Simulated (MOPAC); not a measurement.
Frequency calculation of CH4Cl2OSi (part 1 of 3)

System: CH4Cl2OSi, SMILES CO[SiH](Cl)Cl.
Method: PM6, closed shell (MOPAC 23.2.5).

The geometry was optimised with PM6.

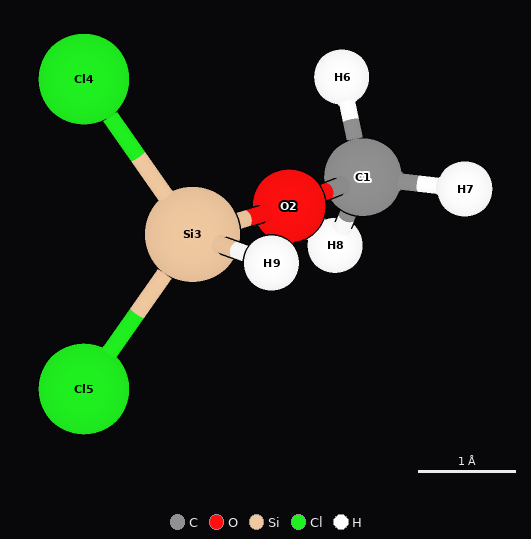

The input geometry (ball-and-stick view, seen at an oblique angle; atoms are numbered from 1 in the order of the input). Bond lengths as drawn: Cl–Si 2.01 Å, C–H 1.10 Å, C–O 1.41 Å, H–Si 1.43 Å and O–Si 1.54 Å.

## Input (calc.mop)
```
PM6 THERMO FORCE AUX(PRECISION=6) THREADS=1
PM6 frequencies

C     -0.630281 1    -0.063420 1     1.556104 1
O      0.080250 1     0.066417 1     0.348995 1
Si     0.689794 1     0.133706 1    -1.062468 1
Cl     0.831517 1    -1.695238 1    -1.875726 1
Cl    -0.343793 1     1.391086 1    -2.236018 1
H     -0.846801 1    -1.131812 1     1.702575 1
H      0.018080 1     0.327516 1     2.354270 1
H     -1.554331 1     0.526183 1     1.465221 1
H      2.006226 1     0.658674 1    -0.859489 1
```

Run as:
```bash
mopac calc.mop
```

## What the program printed
```
MOPAC v23.2.5
PM6 CALCULATION RESULTS

 *  PM6        - The PM6 Hamiltonian to be used
 *  FORCE      - FORCE CALCULATION SPECIFIED
 *  THREADS=1  - MULTI-THREADING NOT USED
 *  AUX        - OUTPUT AUXILIARY INFORMATION
 *  THERMO     - THERMODYNAMIC QUANTITIES TO BE CALCULATED
PM6 THERMO FORCE AUX(PRECISION=6) THREADS=1
 PM6 frequencies

   ATOM   CHEMICAL          X               Y               Z
  NUMBER   SYMBOL      (ANGSTROMS)     (ANGSTROMS)     (ANGSTROMS)

     1       C         -0.63028100  *  -0.06342000  *   1.55610400  *
     2       O          0.08025000  *   0.06641700  *   0.34899500  *
     3      Si          0.68979400  *   0.13370600  *  -1.06246800  *
     4      Cl          0.83151700  *  -1.69523800  *  -1.87572600  *
     5      Cl         -0.34379300  *   1.39108600  *  -2.23601800  *
     6       H         -0.84680100  *  -1.13181200  *   1.70257500  *
     7       H          0.01808000  *   0.32751600  *   2.35427000  *
     8       H         -1.55433100  *   0.52618300  *   1.46522100  *
     9       H          2.00622600  *   0.65867400  *  -0.85948900  *

          CARTESIAN COORDINATES

    NO.       ATOM           X           Y           Z

     1         C         -0.6303     -0.0634      1.5561
     2         O          0.0803      0.0664      0.3490
     3        Si          0.6898      0.1337     -1.0625
     4        Cl          0.8315     -1.6952     -1.8757
     5        Cl         -0.3438      1.3911     -2.2360
     6         H         -0.8468     -1.1318      1.7026
     7         H          0.0181      0.3275      2.3543
     8         H         -1.5543      0.5262      1.4652
     9         H          2.0062      0.6587     -0.8595

           Empirical Formula: C H4 O Si Cl2  =     9 atoms

      MOLECULAR POINT GROUP   :   Cs

      RHF CALCULATION, NO. OF DOUBLY OCCUPIED LEVELS = 16

          HEAT OF FORMATION =    -156.711516 KCALS/MOLE

          CARTESIAN COORDINATE DERIVATIVES

   NUMBER  ATOM         X            Y            Z

     1       C      0.002480    -0.001028     0.000887
     2       O     -0.005570     0.002651     0.004160
     3      Si     -0.000108    -0.000797    -0.001865
     4      Cl      0.001069     0.000543    -0.000259
     5      Cl     -0.000613    -0.002025     0.000256
     6       H      0.001186    -0.002468    -0.001369
     7       H     -0.000945     0.001606     0.001048
     8       H      0.000118     0.000553    -0.001467
     9       H      0.002383     0.000965    -0.001391

 DIPOLE           X         Y         Z       TOTAL
 POINT-CHG.    -3.444    -1.614    -0.002     3.803
 HYBRID         0.010     0.873     0.001     0.873
 SUM           -3.433    -0.741    -0.001     3.512

          GRADIENT NORM =   0.00992

          MOLECULAR WEIGHT =  131.03

          ROTATIONAL CONSTANTS IN CM(-1)

          A =    0.07868665   B =    0.07175145   C =    0.04058964

           PRINCIPAL MOMENTS OF INERTIA IN UNITS OF 10**(-40)*GRAM-CM**2

          A =      355.7497   B =      390.1350   C =      689.6526

          ORIENTATION OF MOLECULE IN FORCE CALCULATION

    NO.       ATOM         X         Y         Z

     1          C      -2.7310   -0.6609   -0.0005
     2          O      -1.3243   -0.6609   -0.0005
     3         Si       0.2010   -0.4565   -0.0005
     4         Cl       0.8016    0.4975   -1.6606
     5         Cl       0.8020    0.4937    1.6615
     6          H      -3.0647   -0.1801   -0.9318
     7          H      -3.0523   -1.7121    0.0456
     8          H      -3.0653   -0.1002    0.8847
     9          H       0.7402   -1.7828   -0.0021

    FIRST DERIVATIVES WILL BE USED IN THE CALCULATION OF SECOND DERIVATIVES

          ESTIMATED TIME TO COMPLETE CALCULATION =        0.21 SECONDS

    FOR POINT-GROUP Cs   THERE ARE   2 UNIQUE SYMMETRY FUNCTIONS.

 STEP:   1 TIME =     0.01 SECS, INTEGRAL =      0.01 TIME LEFT: 172799.99
 STEP:   2 TIME =     0.01 SECS, INTEGRAL =      0.02 TIME LEFT: 172799.98
 STEP:   3 TIME =     0.01 SECS, INTEGRAL =      0.02 TIME LEFT: 172799.98
 STEP:   4 TIME =     0.01 SECS, INTEGRAL =      0.03 TIME LEFT: 172799.97
 STEP:   5 TIME =     0.01 SECS, INTEGRAL =      0.04 TIME LEFT: 172799.96
 STEP:   6 TIME =     0.00 SECS, INTEGRAL =      0.04 TIME LEFT: 172799.96
 STEP:   7 TIME =     0.01 SECS, INTEGRAL =      0.05 TIME LEFT: 172799.95
 STEP:   8 TIME =     0.01 SECS, INTEGRAL =      0.06 TIME LEFT: 172799.94
 STEP:   9 TIME =     0.01 SECS, INTEGRAL =      0.07 TIME LEFT: 172799.93
 STEP:  10 TIME =     0.01 SECS, INTEGRAL =      0.07 TIME LEFT: 172799.93
 STEP:  11 TIME =     0.01 SECS, INTEGRAL =      0.08 TIME LEFT: 172799.92
 STEP:  12 TIME =     0.01 SECS, INTEGRAL =      0.09 TIME LEFT: 172799.91
 STEP:  13                       INTEGRAL =      0.09 TIME LEFT: 172799.91
 STEP:  14                       INTEGRAL =      0.09 TIME LEFT: 172799.91
 STEP:  15                       INTEGRAL =      0.09 TIME LEFT: 172799.91
 STEP:  16 TIME =     0.01 SECS, INTEGRAL =      0.10 TIME LEFT: 172799.90
 STEP:  17 TIME =     0.00 SECS, INTEGRAL =      0.10 TIME LEFT: 172799.90
 STEP:  18 TIME =     0.01 SECS, INTEGRAL =      0.11 TIME LEFT: 172799.89
 STEP:  19 TIME =     0.00 SECS, INTEGRAL =      0.11 TIME LEFT: 172799.89
 STEP:  20 TIME =     0.01 SECS, INTEGRAL =      0.12 TIME LEFT: 172799.88
 STEP:  21 TIME =     0.01 SECS, INTEGRAL =      0.13 TIME LEFT: 172799.87
 STEP:  22                       INTEGRAL =      0.13 TIME LEFT: 172799.87
 STEP:  23                       INTEGRAL =      0.13 TIME LEFT: 172799.87
 STEP:  24                       INTEGRAL =      0.13 TIME LEFT: 172799.87
 STEP:  25 TIME =     0.01 SECS, INTEGRAL =      0.14 TIME LEFT: 172799.86
 STEP:  26 TIME =     0.01 SECS, INTEGRAL =      0.14 TIME LEFT: 172799.86
 STEP:  27 TIME =     0.00 SECS, INTEGRAL =      0.15 TIME LEFT: 172799.85

(To convert to Hartree/Bohr^2, multiply by (10^(-21) x N x a0^2)/(4.184 x 627.51) =  0.0642)

           FORCE MATRIX IN MILLIDYNES/ANGSTROM

                  C  1       O  2      Si  3      Cl  4      Cl  5       H  6
 ------------------------------------------------------------------------------
     C    1  11.016371
     O    2   4.006137   8.879582
    Si    3   0.688021   3.136775   8.154519
    Cl    4   0.027011   0.233209   2.416451   2.705165
    Cl    5   0.026913   0.233145   2.416621   0.126913   2.705165
     H    6   3.407597   0.782329   0.066281   0.011467   0.004856   4.162725
     H    7   3.408006   0.768225   0.086631   0.004348   0.004372   0.418268
     H    8   3.407561   0.782590   0.065679   0.004934   0.011422   0.416955
     H    9   0.060112   0.142389   2.730061   0.174394   0.174502   0.009093

                  H  7       H  8       H  9
 ------------------------------------------
     H    7   4.169554
     H    8   0.418292   4.162725
     H    9   0.009448   0.009480   2.785463

          HEAT OF FORMATION =    -156.711516 KCALS/MOLE

          ZERO POINT ENERGY      31.125 KCAL/MOL

         NOTE: SYSTEM IS NOT A GROUND STATE, THEREFORE ZERO POINT
         ENERGY IS NOT MEANINGFULL. ZERO POINT ENERGY PRINTED
         DOES NOT INCLUDE THE  1 IMAGINARY FREQUENCIES

           NORMAL COORDINATE ANALYSIS (Total motion = 1 Angstrom)

   Root No.       1         2         3         4         5         6         7         8

                 1 A"      1 A'      2 A'      2 A"      3 A"      3 A'      4 A'      4 A"

                 -32.7     130.2     141.4     222.9     265.6     287.0     451.2     558.7

           1    0.0000    0.0605   -0.0114   -0.0000   -0.0000    0.0472    0.0967    0.0000
           2   -0.0002    0.1013    0.0746    0.0001    0.0001   -0.0273    0.0131   -0.0000
           3    0.1291    0.0001    0.0001   -0.0275   -0.0028   -0.0001    0.0000    0.0073
           4    0.0000    0.0603   -0.0098   -0.0000   -0.0000    0.0392    0.0780    0.0000
           5   -0.0000   -0.0506   -0.1101   -0.0000   -0.0001    0.2015   -0.0134    0.0000
           6   -0.0320   -0.0000   -0.0001    0.0374    0.1948    0.0001   -0.0000   -0.0113
           7    0.0000    0.0597   -0.0053   -0.0000   -0.0000    0.0543   -0.0139    0.0000
           8    0.0000   -0.0189   -0.0884    0.0000    0.0000   -0.0903    0.1462   -0.0003
           9   -0.0341   -0.0000   -0.0001   -0.0022   -0.0396   -0.0001    0.0002    0.2267
          10    0.0508   -0.0517    0.0065   -0.0045    0.0422   -0.0402   -0.0329    0.0329
          11    0.0100   -0.0040    0.0433    0.0085    0.0140   -0.0001   -0.0601    0.0605
          12   -0.0078   -0.0378    0.0874   -0.0009   -0.0245    0.0403    0.0897   -0.0958
          13   -0.0509   -0.0516    0.0066    0.0046   -0.0422   -0.0403   -0.0329   -0.0329
          14   -0.0099   -0.0041    0.0435   -0.0086   -0.0140    0.0000   -0.0599   -0.0603
          15   -0.0078    0.0378   -0.0873   -0.0009   -0.0245   -0.0403   -0.0898   -0.0959
          16   -0.1096    0.1186    0.0563    0.0624    0.1277   -0.0358    0.1082   -0.0049
          17   -0.1054    0.1339    0.1170   -0.2520    0.1367   -0.0792    0.0145    0.0004
          18    0.1129   -0.0057   -0.0033   -0.1908    0.0250    0.0021   -0.0050    0.0081
          19    0.0000   -0.0528   -0.1480   -0.0000   -0.0000    0.2166    0.0722    0.0000
          20   -0.0004    0.1363    0.1168   -0.0003    0.0004   -0.0801    0.0192   -0.0000
          21    0.2830    0.0002    0.0003    0.2552   -0.2124    0.0000    0.0000    0.0060
          22    0.1096    0.1186    0.0563   -0.0624   -0.1278   -0.0358    0.1082    0.0049
          23    0.1050    0.1340    0.1172    0.2525   -0.1365   -0.0788    0.0145   -0.0005
          24    0.1131    0.0060    0.0035   -0.1902    0.0246   -0.0027    0.0051    0.0081
          25    0.0001    0.1082    0.0126   -0.0000   -0.0001   -0.0139    0.0222    0.0000
          26    0.0001    0.0011   -0.0804    0.0000    0.0000   -0.1156    0.1559   -0.0006
          27   -0.0383   -0.0000   -0.0001   -0.0138   -0.0716   -0.0001    0.0002    0.4938

   Root No.       9        10        11        12        13        14        15        16

                 5 A'      5 A"      6 A'      6 A"      7 A'      8 A'      9 A'      7 A"

                 635.7     788.9     841.8    1085.5    1112.9    1185.6    1249.4    1252.2

           1   -0.1017    0.0000    0.0507    0.0001    0.0098   -0.3166    0.0121   -0.0001
           2   -0.0024   -0.0000    0.0029   -0.0003    0.0669    0.0092   -0.0481    0.0003
           3   -0.0000   -0.0016    0.0000   -0.0763   -0.0002   -0.0000   -0.0002   -0.0344
           4   -0.0623    0.0000    0.0088    0.0001   -0.0042    0.3027    0.0060   -0.0001
           5    0.0007   -0.0000    0.0232   -0.0002   -0.0321    0.0057   -0.0017    0.0001
           6   -0.0000    0.0089    0.0000    0.0359   -0.0001    0.0000   -0.0001   -0.0056
           7    0.0865    0.0000   -0.0707    0.0001   -0.0019   -0.0427   -0.0014   -0.0000
           8    0.0217    0.0001   -0.0276    0.0000   -0.0007   -0.0089   -0.0000   -0.0000
           9    0.0000   -0.0598   -0.0000    0.0016    0.0000    0.0000    0.0000   -0.0001
          10   -0.0042   -0.0054    0.0064   -0.0004    0.0002    0.0003   -0.0003    0.0006
          11   -0.0103    0.0049    0.0011    0.0005   -0.0000    0.0000   -0.0001   -0.0002
          12    0.0136    0.0093   -0.0049   -0.0004   -0.0001   -0.0004    0.0000   -0.0001
          13   -0.0042    0.0054    0.0064    0.0003   -0.0000    0.0002   -0.0004   -0.0005
          14   -0.0103   -0.0049    0.0011   -0.0003    0.0000    0.0002   -0.0001    0.0001
          15   -0.0136    0.0092    0.0049   -0.0004    0.0002    0.0004    0.0000   -0.0001
          16   -0.1043   -0.0093    0.0570   -0.3476   -0.2133   -0.0156   -0.1277    0.1508
          17    0.0005    0.0010    0.0101    0.0117   -0.0926    0.0398    0.3242    0.2218
          18    0.0065    0.0044   -0.0046    0.0934    0.0101   -0.0438    0.2426    0.0503
          19   -0.0925    0.0000    0.0333   -0.0001    0.4034    0.1075    0.0817   -0.0003
          20   -0.0015   -0.0000    0.0068   -0.0005   -0.0879   -0.0807   -0.0433   -0.0002
          21   -0.0000    0.0075    0.0000    0.1501   -0.0001   -0.0000    0.0010    0.4112
          22   -0.1043    0.0093    0.0571    0.3480   -0.2130   -0.0156   -0.1285   -0.1501
          23    0.0005   -0.0010    0.0101   -0.0125   -0.0926    0.0397    0.3236   -0.2229
          24   -0.0065    0.0044    0.0046    0.0934   -0.0107    0.0438   -0.2418    0.0509
          25    0.3857    0.0000    0.6301    0.0002    0.0183    0.0668   -0.0010   -0.0001
          26    0.1393   -0.0010    0.2611    0.0001    0.0063    0.0422    0.0005   -0.0000
          27    0.0002    0.8780    0.0003   -0.0139    0.0001    0.0001    0.0000   -0.0011

   Root No.      17        18        19        20        21

                10 A'     11 A'      8 A"     12 A'     13 A'

                1340.2    2185.1    2647.2    2662.3    2729.0

           1   -0.0341   -0.0001   -0.0000    0.0035   -0.0195
           2   -0.0065    0.0002    0.0002   -0.0470   -0.0078
           3   -0.0000   -0.0000   -0.0569   -0.0001   -0.0001
           4   -0.0354   -0.0011   -0.0000    0.0005   -0.0044
           5   -0.0026   -0.0005    0.0001   -0.0016   -0.0006
           6    0.0000   -0.0000   -0.0021   -0.0000   -0.0001
           7    0.0045    0.0138   -0.0000    0.0000   -0.0001
           8    0.0011   -0.0311   -0.0000    0.0001   -0.0001
           9    0.0000   -0.0000    0.0001    0.0000   -0.0001
          10    0.0001   -0.0001   -0.0000    0.0001   -0.0001
          11   -0.0001   -0.0002   -0.0002   -0.0001    0.0004
          12    0.0001    0.0002   -0.0000    0.0000    0.0001
          13    0.0000   -0.0001    0.0001    0.0000   -0.0000
          14    0.0001   -0.0002    0.0001    0.0000   -0.0003
          15   -0.0001   -0.0002   -0.0000   -0.0000    0.0001
          16    0.2630   -0.0001    0.1580   -0.0938    0.0920
          17    0.1049   -0.0000   -0.2187    0.1062   -0.1357
          18   -0.0555   -0.0005    0.3679   -0.2372    0.2398
          19    0.3181    0.0016   -0.0000    0.1336    0.1232
          20   -0.1167   -0.0007    0.0003    0.3750    0.3724
          21   -0.0001   -0.0000   -0.0273    0.0004    0.0002
          22    0.2630   -0.0001   -0.1582   -0.0937    0.0919
          23    0.1049   -0.0000    0.2183    0.1055   -0.1354
          24    0.0556    0.0005    0.3688    0.2369   -0.2398
          25   -0.0072   -0.3628   -0.0001   -0.0007    0.0005
          26   -0.0052    0.8900   -0.0000   -0.0004    0.0004
          27    0.0001    0.0011   -0.0002    0.0001   -0.0004

           MASS-WEIGHTED COORDINATE ANALYSIS (NORMAL COORDINATES)

   Root No.       1         2         3         4         5         6         7         8

                 1 A"      1 A'      2 A'      2 A"      3 A"      3 A'      4 A'      4 A"

                 -32.7     130.2     141.4     222.9     265.6     287.0     451.2     558.7
```

Timing: the MOPAC run behind this (9 atoms in its input) took 0.18 s (wall time) on one thread of Intel Xeon 6975P-C (Granite Rapids). The host was shared, so the time is rough.
